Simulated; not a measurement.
# Si₂− (doublet): inputs that go wrong

2 inputs are run for Si₂− (doublet) as typed; the log has to tell whether the result can be used and what must change.

Method: the settings change from run to run; program: unnamed code, Gaussian basis.

### 1 The geometry

The geometry is a PBE0/def2-TZVPD stationary point (not a proven minimum).

2 atoms, charge -1, spin multiplicity 2.

Atoms are counted from 1 here; the program's logs count them from 0.

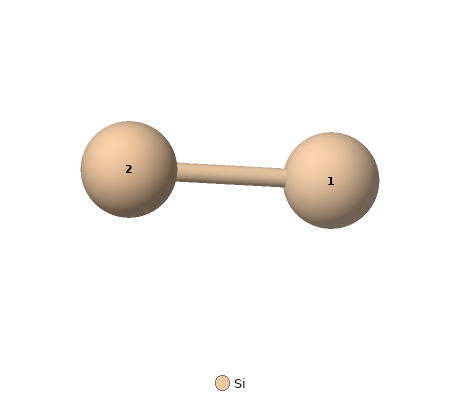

The structure; silicon light orange; atoms are numbered from 1 in the order of the file.

### 2 Input 1

Contents of in.yaml:

```yaml
crystal:
  periodic: [false, false, false]
  atoms:
    - {symbol: Si, position_ang: [0.000000, 0.000000, 0.000000]}
    - {symbol: Si, position_ang: [0.000000, 0.000000, 2.171800]}
basis:
  gaussian: {orbitals: aug-cc-pVDZ}
total_charge: -1
magnetization: {spin_polarized: false, initial_magnetization: 1}
hamiltonian: {xc: {name: B3LYP}}
correlation: {method: mp4, electrons: outside_noble_gas, diis_vectors: 1}
accuracy: high
output: {forces: true}
```

The run is started by

```console
> dft run in.yaml --threads 1 --pin off --events-out ev --progress --plain --max-ram 2393MiB
```

The program printed:

```text
Error: YAML parse error: error: line 11 column 23: unknown variant `mp4`, expected one of mp2, rpa, ccsd, ccsd_t, bccd, bccd_t, ccsdt, ccsdt_q, ccsdt_q_b, ccsdtq, fci, sc_nevpt2, fic_nevpt4_sd, fic_mrcisd_q, fic_mrcisd_q_relaxed
  --> <input>:11:23
   |
 9 | magnetization: {spin_polarized: false, initial_magnetization: 1}
10 | hamiltonian: {xc: {name: B3LYP}}
11 | correlation: {method: mp4, electrons: outside_noble_gas, diis_vectors: 1}
   |                       ^ unknown variant `mp4`, expected one of mp2, rpa, ccsd, ccsd_t, bccd, bccd_t, ccsdt, ccsdt_q, ccsdt_q_b, ccsdtq, fci, sc_nevpt2, fic_nevpt4_sd, fic_mrcisd_q, fic_mrcisd_q_relaxed
12 | accuracy: high
13 | output: {forces: true}
   |
```

It took 0.03 s on 1 thread of Arm Neoverse V1, shared host.

**Diagnosis.** The run was refused. The method's name isn't one that the program knows. Fix: name one from the list in the message.

### 3 Input 2

Contents of in.yaml:

```yaml
crystal:
  periodic: [false, false, false]
  atoms:
    - {symbol: Si, position_ang: [0.000000, 0.000000, 2.171800]}
    - {symbol: Si, position_ang: [0.000000, 0.000000, 2.171800]}
basis:
  gaussian: {orbitals: def2-SVPD}
total_charge: -1
magnetization: {spin_polarized: false, initial_magnetization: 1}
hamiltonian: {pseudopotentials: {relativity: scalar}}
correlation: {method: bccd, electrons: outside_noble_gas}
scf: {lower_state_search: full}
```

The command is unchanged.

The program printed:

```text
Error: two nuclei lie on one point
```

It took 0.03 s on 1 thread of Arm Neoverse V1, shared host.

What is wrong: The run was refused. One atom lies on top of another. The shortest distance is 0.00 Å, against 2.17 Å in the geometry of step 1. To mend it, restore its position.

### 4 How the runs ended

| input | level | ended | cause | time |
| --- | --- | --- | --- | --- |
| 1 | 'mp4'/aug-cc-pVDZ | refused | the method's name isn't one that the program knows | 0.03 s |
| 2 | BCCD on ROHF/def2-SVPD | refused | one atom lies on top of another | 0.03 s |

2 refused.
